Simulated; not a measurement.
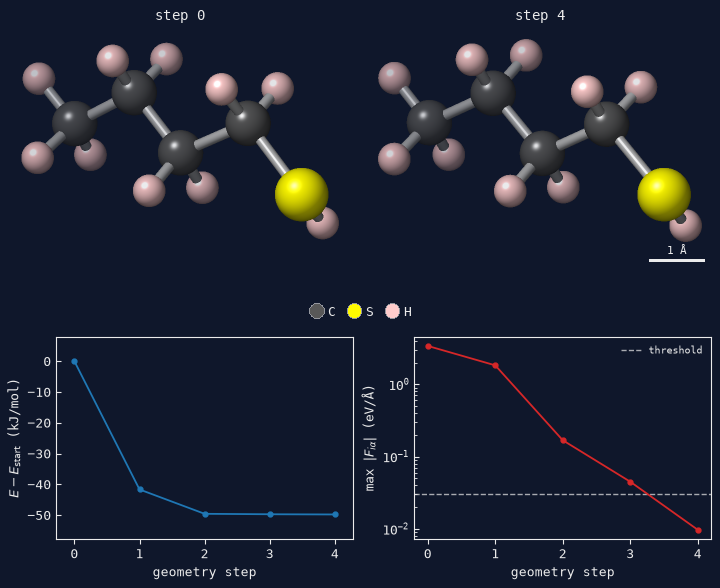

First and last geometry of a relaxation of C4H10S (coarse preliminary run), with the history of the run. Style: ball-and-stick. Shown at a tilt.

The start comes from a force field.

Computed with RKS PBE-D4/def2-SVP.

Input file:
```yaml
crystal:
  periodic: [false, false, false]
  atoms:
    - {symbol: C, position_ang: [-2.114600, -0.018800, 0.159200]}
    - {symbol: C, position_ang: [-0.846000, 0.008200, -0.606500]}
    - {symbol: C, position_ang: [0.316500, 0.105500, 0.335700]}
    - {symbol: C, position_ang: [1.741300, 0.098400, -0.423300]}
    - {symbol: S, position_ang: [3.078500, 0.197000, 0.701800]}
    - {symbol: H, position_ang: [-2.230500, -0.804400, 0.837100]}
    - {symbol: H, position_ang: [-2.973400, -0.039000, -0.550500]}
    - {symbol: H, position_ang: [-2.237300, 0.967300, 0.716600]}
    - {symbol: H, position_ang: [-0.771400, -0.893300, -1.153600]}
    - {symbol: H, position_ang: [-0.818600, 0.851800, -1.287000]}
    - {symbol: H, position_ang: [0.302500, -0.737000, 1.074200]}
    - {symbol: H, position_ang: [0.287000, 1.034600, 0.955000]}
    - {symbol: H, position_ang: [1.667800, 0.957700, -1.131500]}
    - {symbol: H, position_ang: [1.739500, -0.824400, -0.981100]}
    - {symbol: H, position_ang: [2.836700, -0.954200, 1.383200]}
basis:
  gaussian: {orbitals: def2-SVP}
hamiltonian: {xc: pbe, dispersion: d4}
relax: {f_tol: 0.03, max_steps: 200}
```

**Read the history and describe the run.**

It converged. The energy falls by 49.8 kJ/mol in 4 geometry steps. Largest force component: 3.4 eV/Å at the start, 0.0097 eV/Å at the end. The largest move after the best rigid fit is that of H15, 0.12 Å. By element the largest moves are H 0.12 Å, C 0.10 Å, S 0.09 Å. Near-neighbour distances that change, for instance: C3–C4 1.614 → 1.528 Å, C4–S5 1.750 → 1.836 Å, C1–H6 1.044 → 1.110 Å, C2–H9 1.057 → 1.113 Å. Bond angles that change, for instance: S5–C4–H13 114.5° → 104.0°, C3–C4–H13 103.7° → 110.7°, C2–C1–H6 116.4° → 111.3°.

Time and hardware: a run of the calculation behind this (15 atoms in its input) needed 9 s of wall time on 4 threads of Arm Neoverse V1. Launch command: `dft run in.yaml --threads 4 --pin off --events-out ev --progress --plain --max-ram 10444MiB`. The host was shared with other jobs. The program was a development build.
